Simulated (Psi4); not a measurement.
**F3Si (trifluorosilyl): UMP2/cc-pCVDZ (density fitting, density fitting for correlation, sweep point 2)**

Aim: the vertical ionisation energy of F3Si (trifluorosilyl) at UMP2/cc-pCVDZ (density fitting, density fitting for correlation, sweep point 2), from 2 runs. 

Program for the calculation: Psi4 1.11.

### 1 The structure to begin with

The species is F3Si (4 atoms), typed as a doublet with charge 0. SMILES: `F[Si](F)F`. The shape comes from GFN2-xTB, which is rough for such elements, and wasn't checked as a minimum.

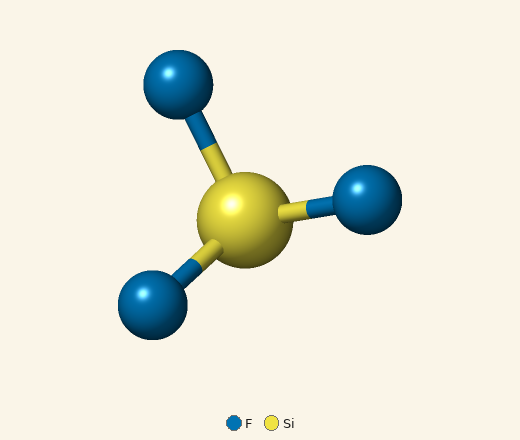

The structure, seen from a chosen angle (fluorine blue, silicon yellow).

### 2 A single-point energy at UMP2/cc-pCVDZ (density fitting, density fitting for correlation, sweep point 2)

Input file calc.dat:

```
memory 1600 MB

molecule {
  0 2
  F      0.787890    -0.508980     1.119030
  Si    -0.325240     0.244050     0.268860
  F     -0.962750    -0.889100    -0.646850
  F      0.500100     1.154030    -0.741040
  units angstrom
  symmetry c1
}

set {
  basis           cc-pCVDZ
  reference       uhf
  puream          true
  scf_type        df
  num_frozen_docc 0
  maxiter         150
}

e_tot = energy("mp2")
```

Run with:

```
psi4 -n 1 calc.dat calc.out
```

calc.out:

```text
Psi4 1.11 release

   => Loading Basis Set <=

    Name: CC-PCVDZ
    Role: ORBITAL
    Keyword: BASIS

         ---------------------------------------------------------
                                   SCF
                              UHF Reference
                        1 Threads,   1525 MiB Core
         ---------------------------------------------------------

  ==> Geometry <==

    Molecular point group: c1
    Full point group: C1

    Geometry (in Angstrom), charge = 0, multiplicity = 2:

       Center              X                  Y                   Z               Mass
    ------------   -----------------  -----------------  -----------------  -----------------
         F            0.822256264968    -0.534767378445     1.090621089659    18.998403162730
         SI          -0.290873735032     0.218262621555     0.240451089659    27.976926534650
         F           -0.928383735032    -0.914887378445    -0.675258910341    18.998403162730
         F            0.534466264968     1.128242621555    -0.769448910341    18.998403162730

  Running in c1 symmetry.

  Rotational constants: A =      0.24846  B =      0.24765  C =      0.14041 [cm^-1]
  Rotational constants: A =   7448.64041  B =   7424.37829  C =   4209.25328 [MHz]
  Nuclear repulsion =  176.933542927181890

[... 80 lines left out ...]
   @DF-UHF iter SAD:  -586.38384455583775   -5.86384e+02   0.00000e+00
[... 2 lines left out ...]
   @DF-UHF iter   3:  -587.38351920518096   -2.78625e-02   3.40800e-04 DIIS/ADIIS
[... 2 lines left out ...]
   @DF-UHF iter   6:  -587.38422872962167   -3.13265e-06   4.95480e-06 DIIS
[... 2 lines left out ...]
   @DF-UHF iter   9:  -587.38422894667588   -3.89184e-09   2.12843e-07 DIIS
[... 2 lines left out ...]
   @DF-UHF iter  12:  -587.38422894700625   -1.03455e-11   9.46166e-09 DIIS
[... 5 lines left out ...]
   @S^2 Expected:                7.500000000E-01
[... 2 lines left out ...]
   @S   Observed:                5.000000000E-01
[... 52 lines left out ...]
    Nuclear Repulsion Energy =            176.9335429271818896
[... 2 lines left out ...]
    Total Energy =                       -587.3842289470062497
[... 25 lines left out ...]
 Dipole Z            :          0.1957164            0.3392714            0.5349878
[... 21 lines left out ...]
	 --------------------------------------------------------

	 --------------------------------------------------------
	                 NBF =    81, NAUX =   590
	 --------------------------------------------------------
	   CLASS    FOCC     OCC    AOCC    AVIR     VIR    FVIR
	   ALPHA       0      21      21      60      60       0
	    BETA       0      20      20      61      61       0
	 --------------------------------------------------------

	-----------------------------------------------------------
	 ==================> DF-MP2 Energies <====================
	-----------------------------------------------------------
	 Reference Energy          =    -587.3842289470062497 [Eh]
	 Singles Energy            =      -0.0000000000000000 [Eh]
	 Same-Spin Energy          =      -0.2493222762711023 [Eh]
	 Opposite-Spin Energy      =      -0.7095571780256068 [Eh]
	 Correlation Energy        =      -0.9588794542967092 [Eh]
	 Total Energy              =    -588.3431084013029704 [Eh]
	-----------------------------------------------------------
	 ================> DF-SCS-MP2 Energies <==================
	-----------------------------------------------------------
	 SCS Same-Spin Scale       =       0.3333333333333333 [-]
	 SCS Opposite-Spin Scale   =       1.2000000000000000 [-]
	 SCS Same-Spin Energy      =      -0.0831074254237008 [Eh]
	 SCS Opposite-Spin Energy  =      -0.8514686136307281 [Eh]
	 SCS Correlation Energy    =      -0.9345760390544289 [Eh]
	 SCS Total Energy          =    -588.3188049860606270 [Eh]
	-----------------------------------------------------------

	total time  =          0 seconds =       0.00 minutes

    Psi4 run time: 0:00:01.59
```

Run time: 2.6 s. Hardware: 1 thread of Intel Xeon Platinum 8488C (Sapphire Rapids), shared host; peak memory 0.27 GiB.

### 3 The singlet cation at the same level

Input file input.in:

```
memory 1600 MB

molecule {
  1 1
  F      0.787890    -0.508980     1.119030
  Si    -0.325240     0.244050     0.268860
  F     -0.962750    -0.889100    -0.646850
  F      0.500100     1.154030    -0.741040
  symmetry c1
}

set {
  basis cc-pCVDZ
  reference rhf
  puream true
  scf_type df
  num_frozen_docc 0
}

E = energy('mp2')
print_variables()
```

Run with:

```
psi4 -n 1 input.in input.out
```

input.out:

```text
Psi4 1.11 release

   => Loading Basis Set <=

    Name: CC-PCVDZ
    Role: ORBITAL
    Keyword: BASIS

         ---------------------------------------------------------
                                   SCF
                              RHF Reference
                        1 Threads,   1525 MiB Core
         ---------------------------------------------------------

  ==> Geometry <==

    Molecular point group: c1
    Full point group: C1

    Geometry (in Angstrom), charge = 1, multiplicity = 1:

       Center              X                  Y                   Z               Mass
    ------------   -----------------  -----------------  -----------------  -----------------
         F            0.822256264968    -0.534767378445     1.090621089659    18.998403162730
         SI          -0.290873735032     0.218262621555     0.240451089659    27.976926534650
         F           -0.928383735032    -0.914887378445    -0.675258910341    18.998403162730
         F            0.534466264968     1.128242621555    -0.769448910341    18.998403162730

  Running in c1 symmetry.

  Rotational constants: A =      0.24846  B =      0.24765  C =      0.14041 [cm^-1]
  Rotational constants: A =   7448.64041  B =   7424.37829  C =   4209.25328 [MHz]
  Nuclear repulsion =  176.933542927181890

[... 80 lines left out ...]
   @DF-RHF iter SAD:  -586.38384455583775   -5.86384e+02   0.00000e+00
[... 3 lines left out ...]
   @DF-RHF iter   4:  -586.96417925903177   -1.02938e-03   1.63691e-04 DIIS/ADIIS
[... 3 lines left out ...]
   @DF-RHF iter   8:  -586.96437327760805   -2.97280e-09   2.59320e-07 DIIS
[... 3 lines left out ...]
  Energy and wave function converged.
[... 36 lines left out ...]
    One-Electron Energy =               -1158.3588255630547792
[... 17 lines left out ...]
 Dipole Y            :          0.8595272            0.3079639            1.1674911
[... 46 lines left out ...]
	 Same-Spin Energy          =      -0.2545794042168201 [Eh]
[... 8 lines left out ...]
	 SCS Same-Spin Energy      =      -0.0848598014056067 [Eh]
[... 13 lines left out ...]
  "CUSTOM SCS-MP2 TOTAL ENERGY"          =>    -587.923688647373
[... 19 lines left out ...]
  "SCS-MP2 TOTAL ENERGY"                 =>    -587.923688647373
[... 2 lines left out ...]
  Array Variable Map:
  ----------------------------------------------------------------------------
  "CURRENT DIPOLE"                       =>      -1.556736951709 ... 1.286491895884 1 by 3
  "SCF DIPOLE"                           =>      -1.556736951709 ... 1.286491895884 1 by 3
  "SCF TOTAL ENERGIES"                   =>    -586.383844555838 ... -586.964373277877 1 by 12

    Psi4 run time: 0:00:01.25
```

Wall time 2.2 s (1 thread of Intel Xeon Platinum 8488C (Sapphire Rapids), shared host); peak memory 0.28 GiB.

### 4 Results

At UMP2/cc-pCVDZ (density fitting, density fitting for correlation, sweep point 2):

| quantity | value |
| --- | --- |
| doublet F3Si: total energy | -588.34311 Eh |
| doublet F3Si: HOMO energy (Hartree–Fock orbitals) (highest over α and β) | -12.18 eV |
| doublet F3Si: LUMO energy (Hartree–Fock orbitals) (lowest over α and β) | 0.18 eV |
| doublet F3Si: correlation energy | -958.9 mEh |
| doublet F3Si: ⟨S²⟩ | 0.752 |
| singlet cation: total energy | -587.94767 Eh |
| singlet cation: HOMO energy (Hartree–Fock orbitals) | -25.18 eV |
| singlet cation: LUMO energy (Hartree–Fock orbitals) | -10.60 eV |
| singlet cation: HOMO–LUMO gap (Hartree–Fock orbitals) | 14.58 eV |
| singlet cation: correlation energy | -983.3 mEh |
| vertical ionisation energy (to the singlet cation) | 10.761 eV |

**Reading.** The vertical ionisation energy comes to 10.76 eV (248 kcal/mol).
